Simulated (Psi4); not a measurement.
## WO$_{3}$: single-point calculation

The run: single-point calculation of WO$_{3}$, multiplicity 3, SMILES [O]=[W](=[O])=[O]. Method and program: M06-2X/def2-SVPD, UKS (Psi4 1.11).

The run did not end well. The geometry is that of the parent species in another charge or spin state. The geometry comes from this level: GFN2-xTB.

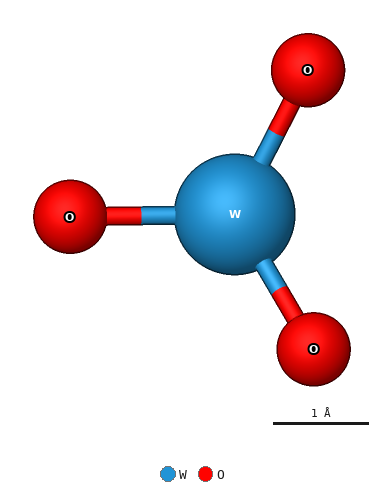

Fig. 1: The structure (ball-and-stick view, seen on its broad side). Sticks mark near contacts.

## Input file (calc.inp)
```
memory 1600 MB

molecule {
  0 3
  W     -0.00432747     0.00315584     0.47825189
  O      3.21574695    -0.05389499    -0.13369812
  O     -1.55977994     2.80898340    -0.19212846
  O     -1.65163953    -2.75822535    -0.15244421
  units au
  symmetry c1
  no_reorient
  no_com
}

set basis def2-SVPD
set reference uks
set puream true
set e_convergence 1e-09
set d_convergence 1e-08
set scf_type pk
set dft_radial_points 99
set dft_spherical_points 590
set maxiter 200

result, w = energy("m06-2x", return_wfn=True)
```

Hardware: 1 thread of Intel Xeon (Sapphire Rapids), 64 GiB of memory available, shared host.

Launched with:
```bash
psi4 calc.inp calc.out -n 1
```

## Output
```
Psi4 1.11 release

   => Loading Basis Set <=

    Name: DEF2-SVPD
    Role: ORBITAL
    Keyword: BASIS

    !!!  WARNING: ECP capability is in beta. Please check occupations closely.  !!!

         ---------------------------------------------------------
                                   SCF
                              UKS Reference
                        1 Threads,   1525 MiB Core
         ---------------------------------------------------------

  ==> Geometry <==

    Molecular point group: c1
    Full point group: C1

    Geometry (in Bohr), charge = 0, multiplicity = 3:

       Center              X                  Y                   Z               Mass
    ------------   -----------------  -----------------  -----------------  -----------------
         W           -0.004327470000     0.003155840000     0.478251890000   183.950930920000
         O            3.215746950000    -0.053894990000    -0.133698120000    15.994914619570
         O           -1.559779940000     2.808983400000    -0.192128460000    15.994914619570
         O           -1.651639530000    -2.758225350000    -0.152444210000    15.994914619570

  Running in c1 symmetry.

  Rotational constants: A =      0.20669  B =      0.20668  C =      0.12139 [cm^-1]
  Rotational constants: A =   6196.51809  B =   6196.21095  C =   3639.19259 [MHz]
  Nuclear repulsion =  137.000747606228487

  Charge       = 0
  Multiplicity = 3
  Electrons    = 38
  Nalpha       = 20
  Nbeta        = 18

  ==> Algorithm <==

  SCF Algorithm Type is PK.
  DIIS enabled.
  MOM disabled.
  Fractional occupation disabled.
  Guess Type is SAD.
  Energy threshold   = 1.00e-09
  Density threshold  = 1.00e-08
  Integral threshold = 1.00e-12

  ==> Primary Basis <==

  Basis Set: DEF2-SVPD
    Blend: DEF2-SVPD
    Number of shells: 40
    Number of basis functions: 104
    Number of Cartesian functions: 115
    Spherical Harmonics?: true
    Max angular momentum: 3

  Core potential: DEF2-SVPD
    Number of shells: 4
    Number of ECP primitives: 10
    Number of ECP core electrons: 60
    Max angular momentum: 3

  ==> DFT Potential <==

   => LibXC <=

    Version 7.1.2

   => Composite Functional: M06-2X <=

    Deriv               =              1
    GGA                 =           TRUE
    Meta                =           TRUE

    Exchange Hybrid     =           TRUE
    MP2 Hybrid          =          FALSE

   => Exchange Functionals <=

    1.0000   XC_HYB_MGGA_X_M06_2X

   => Exact (HF) Exchange <=

    0.5400               HF

   => Correlation Functionals <=

    1.0000   XC_MGGA_C_M06_2X

   => LibXC Density Thresholds  <==

    XC_MGGA_C_M06_2X:  1.00E-12
    XC_HYB_MGGA_X_M06_2X:  1.00E-15

   => Molecular Quadrature <=

    Radial Scheme          =       TREUTLER
    Pruning Scheme         =           NONE
    Nuclear Scheme         =       TREUTLER

    Blocking Scheme        =         OCTREE
    BS radius alpha        =              1
    Pruning alpha          =              1
    Radial Points          =             99
    Spherical Points       =            590
    Total Points           =         226293
    Total Blocks           =           1743
    Max Points             =            256
    Max Functions          =            103
    Weights Tolerance      =       1.00E-15

  ==> Integral Setup <==

  Using in-core PK algorithm.
   Calculation information:
      Number of atoms:                   4
      Number of AO shells:              40
      Number of primitives:             65
      Number of atomic orbitals:       115
      Number of basis functions:       104

      Integral cutoff                 1.00e-12
      Number of threads:                 1

  Performing in-core PK
  Using 29817060 doubles for integral storage.
  We computed 318228 shell quartets total.
  Whereas there are 336610 unique shell quartets.

  ==> DiskJK: Disk-Based J/K Matrices <==

    J tasked:                  Yes
    K tasked:                  Yes
    wK tasked:                  No
    Memory [MiB]:              892
    Schwarz Cutoff:          1E-12

  Cached 16.7% of DFT collocation blocks in 0.238 [GiB].

  Minimum eigenvalue in the overlap matrix is 1.7881954372E-03.
  Reciprocal condition number of the overlap matrix is 2.7954368303E-04.
    Using symmetric orthogonalization.

  ==> Pre-Iterations <==

  SCF Guess: Superposition of Atomic Densities via on-the-fly atomic UHF (no occupation information).

   -------------------------
    Irrep   Nso     Nmo
   -------------------------
     A        104     104
   -------------------------
    Total     104     104
   -------------------------

  ==> Iterations <==

                        Total Energy        Delta E     RMS |[F,P]|

   @UKS iter SAD:  -290.89828679505848   -2.90898e+02   0.00000e+00
   @UKS iter   1:  -291.59809605995565   -6.99809e-01   1.19858e-02 ADIIS/DIIS
   @UKS iter   2:  -286.74271701267554    4.85538e+00   3.23288e-02 ADIIS/DIIS
   @UKS iter   3:  -292.16525564827953   -5.42254e+00   5.95510e-03 ADIIS/DIIS
   @UKS iter   4:  -292.13920993748104    2.60457e-02   6.77452e-03 ADIIS/DIIS
   @UKS iter   5:  -292.34497774002278   -2.05768e-01   5.34002e-04 ADIIS/DIIS
   @UKS iter   6:  -292.35389879461735   -8.92105e-03   3.46948e-04 ADIIS/DIIS
   @UKS iter   7:  -292.35805426035591   -4.15547e-03   2.63890e-04 ADIIS/DIIS
   @UKS iter   8:  -292.35959417088537   -1.53991e-03   3.10760e-04 ADIIS/DIIS
   @UKS iter   9:  -292.36091579604175   -1.32163e-03   1.29668e-04 ADIIS/DIIS
   @UKS iter  10:  -292.36159253251799   -6.76736e-04   9.41486e-05 DIIS
   @UKS iter  11:  -292.36194863888022   -3.56106e-04   9.47905e-05 DIIS
   @UKS iter  12:  -292.36221690166013   -2.68263e-04   9.78036e-05 DIIS
   @UKS iter  13:  -292.36203347049451    1.83431e-04   9.65685e-05 DIIS
   @UKS iter  14:  -292.35972552590107    2.30794e-03   1.06131e-04 ADIIS/DIIS
   @UKS iter  15:  -292.35978367954277   -5.81536e-05   6.81559e-05 DIIS
   @UKS iter  16:  -292.35908650330475    6.97176e-04   1.31124e-04 ADIIS/DIIS
   @UKS iter  17:  -292.35914251510741   -5.60118e-05   1.20997e-04 ADIIS/DIIS
   @UKS iter  18:  -292.35925978600426   -1.17271e-04   9.09677e-05 DIIS
   @UKS iter  19:  -292.35916569762225    9.40884e-05   1.13764e-04 ADIIS/DIIS
   @UKS iter  20:  -292.35922606867263   -6.03711e-05   1.00286e-04 ADIIS/DIIS
   @UKS iter  21:  -292.35927786354193   -5.17949e-05   8.21354e-05 DIIS
   @UKS iter  22:  -292.35930988422393   -3.20207e-05   5.57860e-05 DIIS
   @UKS iter  23:  -292.35934982762228   -3.99434e-05   2.53106e-05 DIIS
   @UKS iter  24:  -292.35936124009169   -1.14125e-05   4.13371e-06 DIIS
   @UKS iter  25:  -292.35936161610522   -3.76014e-07   1.99487e-06 DIIS
   @UKS iter  26:  -292.35936190174408   -2.85639e-07   1.36604e-06 DIIS
   @UKS iter  27:  -292.35936208982594   -1.88082e-07   1.13191e-06 DIIS
   @UKS iter  28:  -292.35936233810526   -2.48279e-07   1.01732e-06 DIIS
   @UKS iter  29:  -292.35936255433165   -2.16226e-07   7.91131e-07 DIIS
   @UKS iter  30:  -292.35936270398184   -1.49650e-07   7.26343e-07 DIIS
   @UKS iter  31:  -292.35936276121379   -5.72319e-08   5.05986e-07 DIIS
   @UKS iter  32:  -292.35936281385023   -5.26364e-08   3.05927e-07 DIIS
   @UKS iter  33:  -292.35936283245371   -1.86035e-08   2.43941e-07 DIIS
   @UKS iter  34:  -292.35936283944397   -6.99026e-09   2.09966e-07 DIIS
   @UKS iter  35:  -292.35936284427027   -4.82629e-09   1.86249e-07 DIIS
   @UKS iter  36:  -292.35936284604372   -1.77346e-09   1.82374e-07 DIIS
   @UKS iter  37:  -292.35936284997871   -3.93499e-09   1.82980e-07 DIIS
   @UKS iter  38:  -292.35936285280195   -2.82324e-09   1.82344e-07 DIIS
   @UKS iter  39:  -292.35936285136916    1.43280e-09   1.75758e-07 DIIS
   @UKS iter  40:  -292.35936285188933   -5.20174e-10   1.75406e-07 DIIS
   @UKS iter  41:  -292.35936285276108   -8.71751e-10   1.71411e-07 DIIS
   @UKS iter  42:  -292.35936285679281   -4.03173e-09   1.72495e-07 DIIS
   @UKS iter  43:  -292.35936285814512   -1.35230e-09   1.71255e-07 DIIS
   @UKS iter  44:  -292.35936285907047   -9.25354e-10   1.70025e-07 DIIS
   @UKS iter  45:  -292.35936285891455    1.55921e-10   1.69991e-07 DIIS
   @UKS iter  46:  -292.35936285561354    3.30101e-09   1.71754e-07 DIIS
   @UKS iter  47:  -292.35936284091969    1.46939e-08   1.67063e-07 DIIS
   @UKS iter  48:  -292.35936283243979    8.47990e-09   1.69660e-07 DIIS
   @UKS iter  49:  -292.35936277379221    5.86476e-08   1.53982e-07 DIIS
   @UKS iter  50:  -292.35936266053784    1.13254e-07   1.39768e-07 DIIS
   @UKS iter  51:  -292.35936256113428    9.94036e-08   1.29622e-07 DIIS
   @UKS iter  52:  -292.35936255601752    5.11676e-09   1.15053e-07 DIIS
   @UKS iter  53:  -292.35936248059721    7.54203e-08   1.56812e-07 DIIS
   @UKS iter  54:  -292.35936246337218    1.72250e-08   9.76903e-08 DIIS
   @UKS iter  55:  -292.35936245919351    4.17867e-09   4.96733e-08 DIIS
```

## What the run reported

| quantity | value |
| --- | --- |
| outcome | stopped at the time limit |
| wall time | 2.1 min |
| peak memory | 0.68 GiB |

## Diagnosis

The run was cut off by its time limit, so the output is incomplete.
